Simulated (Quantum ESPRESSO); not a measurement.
## Band extrema and thermoelectric coefficients of GaAs (6H polytype, cell built by hand)

Aim: where do the bands of GaAs (6H polytype, cell built by hand) have their extrema, how heavy are electrons and holes, and what Seebeck coefficient follows?

Main program and level: Quantum ESPRESSO 7.5; DFT PBEsol, scalar-relativistic, plane waves, GBRV ultrasoft pseudopotentials.

### 1. Starting point

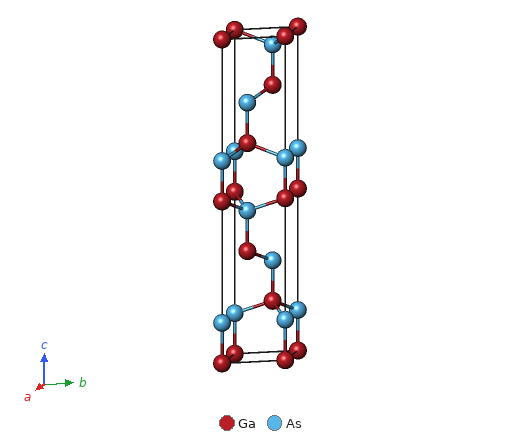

The starting structure, seen slightly off an axis (gallium red, arsenic blue). Bonds to atoms that aren't drawn are left out. Some periodic images of atoms are drawn too.

Structure file:

```cif
data_structure
_symmetry_space_group_name_H-M 'P6_3mc'
_symmetry_Int_Tables_number 186
_cell_length_a 3.9980
_cell_length_b 3.9980
_cell_length_c 19.5861
_cell_angle_alpha 90.000
_cell_angle_beta 90.000
_cell_angle_gamma 120.000
_cell_volume 271.12
loop_
_atom_site_label
_atom_site_type_symbol
_atom_site_symmetry_multiplicity
_atom_site_Wyckoff_symbol
_atom_site_fract_x
_atom_site_fract_y
_atom_site_fract_z
_atom_site_occupancy
Ga1 Ga 2 a 0.00000 0.00000 0.00000 1
Ga2 Ga 2 b 0.33333 0.66667 0.16667 1
Ga3 Ga 2 b 0.66667 0.33333 0.33333 1
As1 As 2 a 0.00000 0.00000 0.12500 1
As2 As 2 b 0.33333 0.66667 0.29167 1
As3 As 2 b 0.66667 0.33333 0.45833 1
```

### 2. A first look on a coarse mesh

A coarse mesh with broad smearing shows cheaply whether there is a gap and how far the cell is from rest. The later settings follow from it.

Contents of probe.in:

```
&CONTROL
  calculation = 'scf'
  prefix      = 'x'
  outdir      = './tmp'
  pseudo_dir  = './pseudo'
  tprnfor     = .true.
  tstress     = .true.
  verbosity   = 'high'
/
&SYSTEM
  ibrav       = 0
  nat         = 12
  ntyp        = 2
  ecutwfc     = 45.0
  ecutrho     = 270.0
  occupations = 'smearing'
  smearing    = 'gaussian'
  degauss     = 0.01
/
&ELECTRONS
  conv_thr         = 1.0d-07
  mixing_beta      = 0.7
  electron_maxstep = 100
/
ATOMIC_SPECIES
 Ga     69.7230  Ga.upf
 As     74.9216  As.upf
CELL_PARAMETERS angstrom
     3.998000000    0.000000000    0.000000000
    -1.999000000    3.462370000    0.000000000
     0.000000000    0.000000000   19.586120000
ATOMIC_POSITIONS crystal
 Ga     0.000000000   0.000000000   0.000000000
 Ga     0.333333000   0.666667000   0.166667000
 Ga     0.666667000   0.333333000   0.333333000
 Ga     0.000000000   0.000000000   0.500000000
 Ga     0.666667000   0.333333000   0.666667000
 Ga     0.333333000   0.666667000   0.833333000
 As     0.000000000   0.000000000   0.125000000
 As     0.333333000   0.666667000   0.291667000
 As     0.666667000   0.333333000   0.458333000
 As     0.000000000   0.000000000   0.625000000
 As     0.666667000   0.333333000   0.791667000
 As     0.333333000   0.666667000   0.958333000
K_POINTS automatic
 6 6 1 0 0 0
```

On the command line:

```sh
> OMP_NUM_THREADS=1 mpirun -n 4 pw.x -nk 4 -in probe.in > probe.out
```

Output:

```text
[banners, grids, parts of the stress and lines that vanish by symmetry left out]
Program PWSCF v.7.5
     Message from routine setup:
     using ibrav=0 with symmetry is DISCOURAGED, use correct ibrav instead
[...]
kinetic-energy cutoff     =      45.0000  Ry
     charge density cutoff     =     270.0000  Ry
     scf convergence threshold =      1.0E-07
[...]
Exchange-correlation= SLA  PW   PSX  PSC
                           (   1   4  10   8   0   0   0)
[...]
12 Sym. Ops. (no inversion) found ( 6 have fractional translation)
[...]
(     0          1          0      )
                  (     0          0          1      )
[...]
(  0.0000000  1.0000000  0.0000000 )
                  (  0.0000000  0.0000000  1.0000000 )
[...]
(     0         -1          0      )       (  0.0000000 )
                  (     0          0          1      )       ( -0.5000000 )
[...]
(  0.0000000 -1.0000000  0.0000000 )       (  0.0000000 )
                  (  0.0000000  0.0000000  1.0000000 )       ( -2.4494897 )
[...]
(    -1          0          0      )       (  0.0000000 )
                  (     0          0          1      )       ( -0.5000000 )
[...]
(  0.8660255  0.5000000  0.0000000 )       (  0.0000000 )
                  (  0.0000000  0.0000000  1.0000000 )       ( -2.4494897 )
[...]
(     1          1          0      )       (  0.0000000 )
                  (     0          0          1      )       ( -0.5000000 )
[...]
( -0.8660255  0.5000000  0.0000000 )       (  0.0000000 )
                  (  0.0000000  0.0000000  1.0000000 )       ( -2.4494897 )
[...]
(    -1         -1          0      )
                  (     0          0          1      )
[...]
(  0.8660255 -0.5000000  0.0000000 )
                  (  0.0000000  0.0000000  1.0000000 )
[...]
(     1          0          0      )
                  (     0          0          1      )
[...]
( -0.8660255 -0.5000000  0.0000000 )
                  (  0.0000000  0.0000000  1.0000000 )
[...]
(    -1         -1          0      )       (  0.0000000 )
                  (     0          0          1      )       ( -0.5000000 )
[...]
(  0.0000000 -1.0000000  0.0000000 )       (  0.0000000 )
                  (  0.0000000  0.0000000  1.0000000 )       ( -2.4494897 )
[...]
(     1          1          0      )
                  (     0          0          1      )
[...]
(  0.0000000  1.0000000  0.0000000 )
                  (  0.0000000  0.0000000  1.0000000 )
[...]
(     1          0          0      )       (  0.0000000 )
                  (     0          0          1      )       ( -0.5000000 )
[...]
(  0.8660255  0.5000000  0.0000000 )       (  0.0000000 )
                  (  0.0000000  0.0000000  1.0000000 )       ( -2.4494897 )
[...]
(     0          1          0      )       (  0.0000000 )
                  (     0          0          1      )       ( -0.5000000 )
[...]
( -0.8660255  0.5000000  0.0000000 )       (  0.0000000 )
                  (  0.0000000  0.0000000  1.0000000 )       ( -2.4494897 )
[...]
(     0         -1          0      )
                  (     0          0          1      )
[...]
(  0.8660255 -0.5000000  0.0000000 )
                  (  0.0000000  0.0000000  1.0000000 )
[...]
(    -1          0          0      )
                  (     0          0          1      )
[...]
( -0.8660255 -0.5000000  0.0000000 )
                  (  0.0000000  0.0000000  1.0000000 )
[...]
number of k points=     7  Gaussian smearing, width (Ry)=  0.0100
[...]
End of self-consistent calculation
[...]
the Fermi energy is     7.4279 ev
!    total energy              =   -2730.11794428 Ry
[...]
convergence has been achieved in  12 iterations
[...]
atom    1 type  1   force =    -0.00000000   -0.00000000   -0.00209737
     atom    2 type  1   force =     0.00000000    0.00000000    0.00177471
     atom    3 type  1   force =    -0.00000000    0.00000000    0.00035666
     atom    4 type  1   force =     0.00000000    0.00000000   -0.00209737
     atom    5 type  1   force =    -0.00000000   -0.00000000    0.00177471
     atom    6 type  1   force =     0.00000000   -0.00000000    0.00035666
     atom    7 type  2   force =     0.00000000   -0.00000000    0.00289514
     atom    8 type  2   force =     0.00000000    0.00000000   -0.00063722
     atom    9 type  2   force =    -0.00000000    0.00000000   -0.00229192
     atom   10 type  2   force =     0.00000000    0.00000000    0.00289514
     atom   11 type  2   force =     0.00000000    0.00000000   -0.00063722
     atom   12 type  2   force =    -0.00000000   -0.00000000   -0.00229192
[...]
Total force =     0.006590     Total SCF correction =     0.000547
[...]
total   stress  (Ry/bohr**3)                   (kbar)     P=       -1.37
[...]
XML data file, charge density, pseudopotentials, collected wavefunctions

   JOB DONE.
```

Wall time 73 s (4 MPI ranks of Arm Neoverse V1, shared host); peak memory 0.3 GiB.

A gap read on the k-mesh alone can miss the band edges.

This step gave:

- free energy: -37145.1469 eV
- energy per atom: -3095.4289 eV
- volume per atom: 22.59 Å³
- pressure: -0.1373 GPa
- gap on the ground-state mesh: 0.4558 eV

Force by atom:

```tsv
atom	x (eV/Å)	y (eV/Å)	z (eV/Å)	size
Ga1	0.0000	0.0000	-0.0539	0.0539
Ga2	0.0000	0.0000	0.0456	0.0456
Ga3	0.0000	0.0000	0.0092	0.0092
Ga4	0.0000	0.0000	-0.0539	0.0539
Ga5	0.0000	0.0000	0.0456	0.0456
Ga6	0.0000	0.0000	0.0092	0.0092
As7	0.0000	0.0000	0.0744	0.0744
As8	0.0000	0.0000	-0.0164	0.0164
As9	0.0000	0.0000	-0.0589	0.0589
As10	0.0000	0.0000	0.0744	0.0744
As11	0.0000	0.0000	-0.0164	0.0164
As12	0.0000	0.0000	-0.0589	0.0589
```

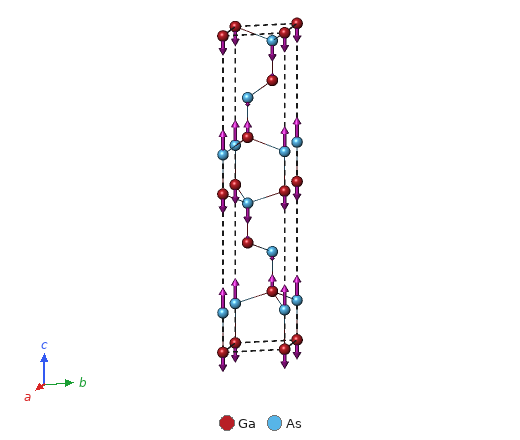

Force as arrows, the longest 0.0744 eV/Å. Bonds to atoms that aren't drawn are left out. Some periodic images of atoms are drawn too.

The cell starts near rest (-0.1 GPa), and the mesh shows a gap of 0.46 eV.

### 3. Relaxation

Band edges move by tens of meV for each per cent of volume, so cell and ions are relaxed before anything is read from the bands.

Contents of relax.in:

```
&CONTROL
  calculation   = 'vc-relax'
  prefix        = 'x'
  outdir        = './tmp'
  pseudo_dir    = './pseudo'
  tprnfor       = .true.
  tstress       = .true.
  forc_conv_thr = 2.0d-05
  etot_conv_thr = 1.0d-07
  nstep         = 40
/
&SYSTEM
  ibrav       = 0
  nat         = 12
  ntyp        = 2
  ecutwfc     = 45.0
  ecutrho     = 270.0
  occupations = 'fixed'
  nbnd        = 74
/
&ELECTRONS
  conv_thr         = 1.0d-11
  mixing_beta      = 0.7
  electron_maxstep = 100
/
&IONS
/
&CELL
  press_conv_thr = 0.1
/
ATOMIC_SPECIES
 Ga     69.7230  Ga.upf
 As     74.9216  As.upf
CELL_PARAMETERS angstrom
     3.998000000    0.000000000    0.000000000
    -1.999000000    3.462370000    0.000000000
     0.000000000    0.000000000   19.586120000
ATOMIC_POSITIONS crystal
 Ga     0.000000000   0.000000000   0.000000000
 Ga     0.333333000   0.666667000   0.166667000
 Ga     0.666667000   0.333333000   0.333333000
 Ga     0.000000000   0.000000000   0.500000000
 Ga     0.666667000   0.333333000   0.666667000
 Ga     0.333333000   0.666667000   0.833333000
 As     0.000000000   0.000000000   0.125000000
 As     0.333333000   0.666667000   0.291667000
 As     0.666667000   0.333333000   0.458333000
 As     0.000000000   0.000000000   0.625000000
 As     0.666667000   0.333333000   0.791667000
 As     0.333333000   0.666667000   0.958333000
K_POINTS automatic
 9 9 2 0 0 0
```

On the command line:

```sh
> OMP_NUM_THREADS=1 mpirun -n 4 pw.x -nk 4 -in relax.in > relax.out
```

Output:

```text
[banners, grids, parts of the stress and lines that vanish by symmetry left out]
[banner, memory and clock lines left out]
Program PWSCF v.7.5

[...]
kinetic-energy cutoff     =      45.0000  Ry
     charge density cutoff     =     270.0000  Ry
     scf convergence threshold =      1.0E-11
[...]
energy convergence thresh.=      1.0E-07
     force convergence thresh. =      2.0E-05
     press convergence thresh. =      1.0E-01
     Exchange-correlation= SLA  PW   PSX  PSC
                           (   1   4  10   8   0   0   0)
[...]
12 Sym. Ops. (no inversion) found ( 6 have fractional translation)
[...]
number of k points=    24
[...]
End of self-consistent calculation
[...]
highest occupied, lowest unoccupied level (ev):     7.1800    7.6376
!    total energy              =   -2730.12501768 Ry
[...]
convergence has been achieved in  17 iterations
[...]
atom    1 type  1   force =    -0.00000000    0.00000000   -0.00226708
     atom    2 type  1   force =     0.00000000   -0.00000000    0.00132267
     atom    3 type  1   force =    -0.00000000   -0.00000000    0.00023763
     atom    4 type  1   force =     0.00000000   -0.00000000   -0.00226708
     atom    5 type  1   force =     0.00000000    0.00000000    0.00132267
     atom    6 type  1   force =     0.00000000    0.00000000    0.00023763
     atom    7 type  2   force =     0.00000000   -0.00000000    0.00327234
     atom    8 type  2   force =     0.00000000    0.00000000   -0.00044296
     atom    9 type  2   force =    -0.00000000   -0.00000000   -0.00212260
     atom   10 type  2   force =     0.00000000    0.00000000    0.00327234
     atom   11 type  2   force =    -0.00000000    0.00000000   -0.00044296
     atom   12 type  2   force =    -0.00000000    0.00000000   -0.00212260
     Total force =     0.006687     Total SCF correction =     0.000007
[...]
total   stress  (Ry/bohr**3)                   (kbar)     P=        0.37
[...]
number of bfgs steps    =   0
[...]
CELL_PARAMETERS (angstrom)
[...]
ATOMIC_POSITIONS (crystal)
Ga              -0.0000000000        0.0000000000       -0.0000612518
Ga               0.3333330000        0.6666670000        0.1667027358
Ga               0.6666670000        0.3333330000        0.3333394202
Ga              -0.0000000000       -0.0000000000        0.4999387482
[...]
New effective cutoffs (rho, wfc):  270.08   45.01
[...]
End of self-consistent calculation
[...]
highest occupied, lowest unoccupied level (ev):     7.1775    7.6336
!    total energy              =   -2730.12507507 Ry
[...]
convergence has been achieved in   9 iterations
[...]
atom    1 type  1   force =     0.00000000    0.00000000   -0.00126720
     atom    2 type  1   force =    -0.00000000    0.00000000    0.00142884
[...]
Total force =     0.004827     Total SCF correction =     0.000010
[...]
total   stress  (Ry/bohr**3)                   (kbar)     P=        0.22
[...]
number of bfgs steps    =   1
[...]
CELL_PARAMETERS (angstrom)
[...]
ATOMIC_POSITIONS (crystal)
[...]
New effective cutoffs (rho, wfc):  270.22   45.03
[...]
End of self-consistent calculation
[...]
highest occupied, lowest unoccupied level (ev):     7.1751    7.6281
!    total energy              =   -2730.12512939 Ry
[...]
convergence has been achieved in   9 iterations
[...]
Total force =     0.002804     Total SCF correction =     0.000015
[...]
total   stress  (Ry/bohr**3)                   (kbar)     P=        0.04
[...]
number of bfgs steps    =   2
[...]
CELL_PARAMETERS (angstrom)
[...]
ATOMIC_POSITIONS (crystal)
[...]
New effective cutoffs (rho, wfc):  270.35   45.05
[...]
End of self-consistent calculation
[...]
highest occupied, lowest unoccupied level (ev):     7.1747    7.6238
!    total energy              =   -2730.12515049 Ry
[...]
convergence has been achieved in  10 iterations
[...]
Total force =     0.002205     Total SCF correction =     0.000007
[...]
total   stress  (Ry/bohr**3)                   (kbar)     P=       -0.09
[...]
number of bfgs steps    =   3
[...]
CELL_PARAMETERS (angstrom)
[...]
ATOMIC_POSITIONS (crystal)
[...]
New effective cutoffs (rho, wfc):  270.40   45.06
[...]
highest occupied, lowest unoccupied level (ev):     7.1760    7.6235
!    total energy              =   -2730.12515566 Ry
[...]
convergence has been achieved in   9 iterations
[...]
Total force =     0.001705     Total SCF correction =     0.000007
[...]
total   stress  (Ry/bohr**3)                   (kbar)     P=       -0.09
[...]
number of bfgs steps    =   4
[...]
number of bfgs steps    =   5
[...]
New effective cutoffs (rho, wfc):  270.45   45.07
[...]
highest occupied, lowest unoccupied level (ev):     7.1797    7.6253
!    total energy              =   -2730.12516069 Ry
[...]
convergence has been achieved in   9 iterations
[...]
Total force =     0.000236     Total SCF correction =     0.000002
[...]
total   stress  (Ry/bohr**3)                   (kbar)     P=       -0.02
[...]
number of bfgs steps    =   6
[...]
New effective cutoffs (rho, wfc):  270.45   45.07
[...]
highest occupied, lowest unoccupied level (ev):     7.1798    7.6256
!    total energy              =   -2730.12516075 Ry
[...]
convergence has been achieved in   7 iterations
[...]
Total force =     0.000116     Total SCF correction =     0.000005
[...]
total   stress  (Ry/bohr**3)                   (kbar)     P=       -0.01
[...]
number of bfgs steps    =   7
[...]
small trust_radius: resetting bfgs history
[...]
New effective cutoffs (rho, wfc):  270.45   45.07
[...]
highest occupied, lowest unoccupied level (ev):     7.1798    7.6256
!    total energy              =   -2730.12516076 Ry
[...]
convergence has been achieved in   7 iterations
[...]
Total force =     0.000068     Total SCF correction =     0.000001
[...]
total   stress  (Ry/bohr**3)                   (kbar)     P=       -0.00
[...]
number of bfgs steps    =   8
[...]
Message from routine bfgs :: compute_trust_radius:
[...]
small trust_radius: resetting bfgs history
[...]
CELL_PARAMETERS (angstrom)
[...]
ATOMIC_POSITIONS (crystal)
[...]
New effective cutoffs (rho, wfc):  270.45   45.07
[...]
End of self-consistent calculation
[...]
highest occupied, lowest unoccupied level (ev):     7.1798    7.6257
!    total energy              =   -2730.12516076 Ry
[...]
convergence has been achieved in   6 iterations
[...]
Total force =     0.000042     Total SCF correction =     0.000002
[...]
total   stress  (Ry/bohr**3)                   (kbar)     P=       -0.00
[...]
bfgs converged in  10 scf cycles and   9 bfgs steps
[...]
End of BFGS Geometry Optimization
     Final enthalpy           =   -2730.1251607628 Ry
     File ./tmp/x.bfgs deleted, as requested
[...]
CELL_PARAMETERS (angstrom)
[...]
ATOMIC_POSITIONS (crystal)
[...]
As               0.6666670000        0.3333330000        0.7916409867
As               0.3333330000        0.6666670000        0.9579254788
[...]
Final scf calculation at the relaxed structure.
[...]
kinetic-energy cutoff     =      45.0000  Ry
     charge density cutoff     =     270.0000  Ry
     scf convergence threshold =      1.0E-13
[...]
press convergence thresh. =      1.0E-01
     Exchange-correlation= SLA  PW   PSX  PSC
                           (   1   4  10   8   0   0   0)
[...]
12 Sym. Ops. (no inversion) found ( 6 have fractional translation)
[...]
number of k points=    24
[...]
c_bands:  2 eigenvalues not converged
     c_bands:  2 eigenvalues not converged
     c_bands:  1 eigenvalues not converged
     c_bands:  2 eigenvalues not converged
     c_bands:  1 eigenvalues not converged
     c_bands:  2 eigenvalues not converged
[...]
End of self-consistent calculation
[...]
highest occupied, lowest unoccupied level (ev):     7.1798    7.6257
!    total energy              =   -2730.12521031 Ry
[...]
convergence has been achieved in  20 iterations
[...]
atom    5 type  1   force =    -0.00000000   -0.00000000   -0.00000615
     atom    6 type  1   force =    -0.00000000   -0.00000000   -0.00002069
     atom    7 type  2   force =     0.00000000   -0.00000000    0.00000506
     atom    8 type  2   force =     0.00000000    0.00000000    0.00001951
     atom    9 type  2   force =     0.00000000   -0.00000000    0.00000861
     atom   10 type  2   force =    -0.00000000    0.00000000    0.00000506
     atom   11 type  2   force =    -0.00000000   -0.00000000    0.00001951
     atom   12 type  2   force =     0.00000000    0.00000000    0.00000861
     Total force =     0.000044     Total SCF correction =     0.000001
[...]
total   stress  (Ry/bohr**3)                   (kbar)     P=        0.01
[...]
XML data file, charge density, pseudopotentials, collected wavefunctions
```

Run time: 29 min. Hardware: 4 MPI ranks; peak memory 0.35 GiB.

Step by step:

```tsv
step	energy less that of the first step (eV)	largest force (eV/Å)	volume (Å³)
1	0.0000	0.0841	271.12
2	-0.0008	0.0524	271.17
3	-0.0015	0.0360	271.24
4	-0.0018	0.0231	271.29
5	-0.0019	0.0165	271.29
6	-0.0019	0.0079	271.27
7	-0.0019	0.0028	271.26
8	-0.0019	0.0013	271.25
9	-0.0019	0.0008	271.25
10	-0.0019	0.0005	271.25
11	-0.0026	0.0005	271.25
```

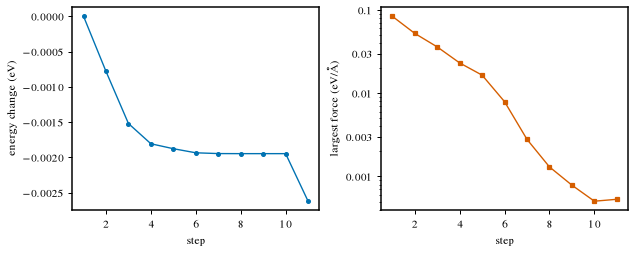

Energy and largest force along the relaxation.

```tsv
conventional cell, symmetrised	before	after	change
a (Å)	3.998	3.995	-0.1 %
b (Å)	3.998	3.995	-0.1 %
c (Å)	19.586	19.629	+0.2 %
volume (Å³/atom)	22.59	22.60	+0.0 %
```

The relaxed structure:

```cif
data_structure
_symmetry_space_group_name_H-M 'P 1'
_symmetry_Int_Tables_number 1
_cell_length_a 3.9946
_cell_length_b 3.9946
_cell_length_c 19.6290
_cell_angle_alpha 90.000
_cell_angle_beta 90.000
_cell_angle_gamma 120.000
_cell_volume 271.25
loop_
_atom_site_label
_atom_site_type_symbol
_atom_site_fract_x
_atom_site_fract_y
_atom_site_fract_z
_atom_site_occupancy
Ga1 Ga 0.00000 0.00000 0.99987 1
Ga2 Ga 0.33333 0.66667 0.16702 1
Ga3 Ga 0.66667 0.33333 0.33328 1
Ga4 Ga 0.00000 0.00000 0.49987 1
Ga5 Ga 0.66667 0.33333 0.66702 1
Ga6 Ga 0.33333 0.66667 0.83328 1
As7 As 0.00000 0.00000 0.12527 1
As8 As 0.33333 0.66667 0.29164 1
As9 As 0.66667 0.33333 0.45793 1
As10 As 0.00000 0.00000 0.62527 1
As11 As 0.66667 0.33333 0.79164 1
As12 As 0.33333 0.66667 0.95793 1
```

Numbers from this step:

```yaml
free_energy: -37145.2458 eV
energy_per_atom: -3095.4371 eV
volume_per_atom: 22.60 Å³
pressure: 0.001 GPa
gap_on_the_ground_state_mesh: 0.4459 eV
```

The relaxation ends with a largest force of 5.3e-4 eV/Å.

(Continued in part 2 of 6.)

[Launcher and loader lines and one remark on files are left out of these logs.]

[Logs are printed without paths, hosts, clocks, repeated set-up lines and the standing remarks that a program may print on its own settings, such as how far it seeks lower states.]

[Hosts, paths, dates, database ids (printed as entryN), source tags and the programs' standing remarks are cut or masked in the printed files.]
